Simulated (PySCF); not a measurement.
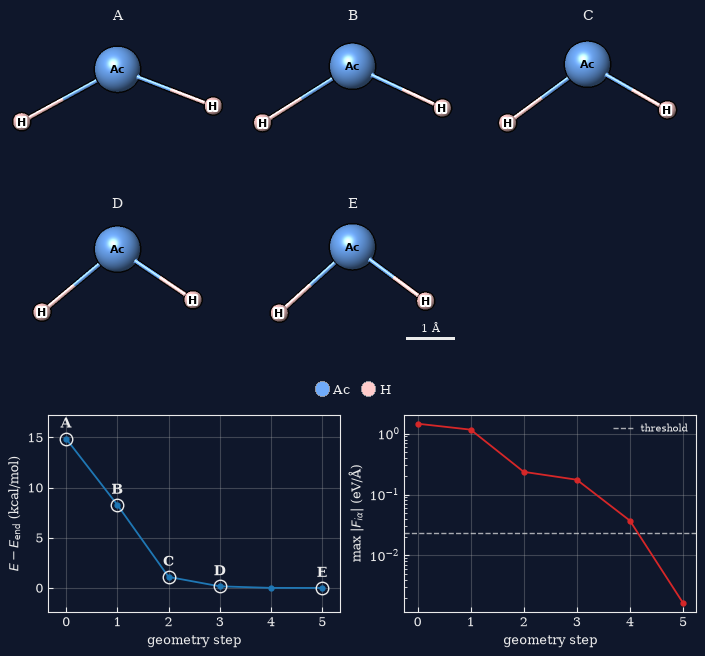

Frames of a relaxation of AcH2 (charge +1), marked on the history of the run. A ball-and-stick model, seen at a tilt.

Method: RKS PBE0, Ac Stuttgart RSC 1997 with ECP60, H def2-SVP; non-relativistic Hamiltonian with scalar-relativistic core potentials; density fitting in PySCF.

Input file:
```
mol = gto.M(atom='''
Ac     0.00000     0.00000    -0.00845
H      2.14500    -0.00000     0.95145
H     -2.14500     0.00000     0.95145''',
    basis={'Ac': 'Stuttgart RSC 1997', 'H': 'def2-SVP'},
    ecp={'Ac': 'Stuttgart RSC 1997'},
    charge=1, spin=0)
mf = dft.RKS(mol, xc='PBE0')
mf.grids.atom_grid = (50, 194)  # f atoms: at least (60, 302), unpruned
mf = mf.density_fit()  # Ac AutoAux, H def2-universal-JKFIT
mf.conv_tol = 1e-08; mf.max_cycle = 55
mf.kernel(dm0)
# quasi-Newton relaxation in Cartesian coordinates to a largest gradient under 0.00045 Eh/bohr, steps kept in the point group
```

Command:
```bash
OMP_NUM_THREADS=2 python run.py
```

**What happens along the run?**

The energy falls by 14.9 kcal/mol in 5 geometry steps. The largest force component goes from 1.5 to 0.0017 eV/Å. The largest moves after the best rigid fit, 0.52 Å, are those of H2 and H3. By element the largest moves are H 0.52 Å, Ac 0.23 Å. Among the contacts that change: Ac1–H2 2.350 → 2.092 Å. Among the angles between lasting bonds that change: H2–Ac1–H3 131.8° → 103.1°. The run took 14 s on 2 threads of Intel(R) Xeon(R) 6975P-C (Granite Rapids), with other jobs on the host, peak memory 0.62 GiB. From step 0 to 1: H atoms move most (0.14 Å), energy −6.60 kcal/mol. From step 1 to 2: H atoms move most (0.23 Å), energy −7.18 kcal/mol. From step 2 to 3: H atoms move most (0.10 Å), energy −0.94 kcal/mol. From step 3 to 5: H atoms move most (0.06 Å), energy −0.16 kcal/mol.

```csv
step,"E − E(0), kcal/mol","largest force component, eV/Å"
0,0.00,1.4548
1,-6.60,1.1621
2,-13.78,0.2357
3,-14.72,0.1748
4,-14.87,0.0372
5,-14.88,0.0017
```
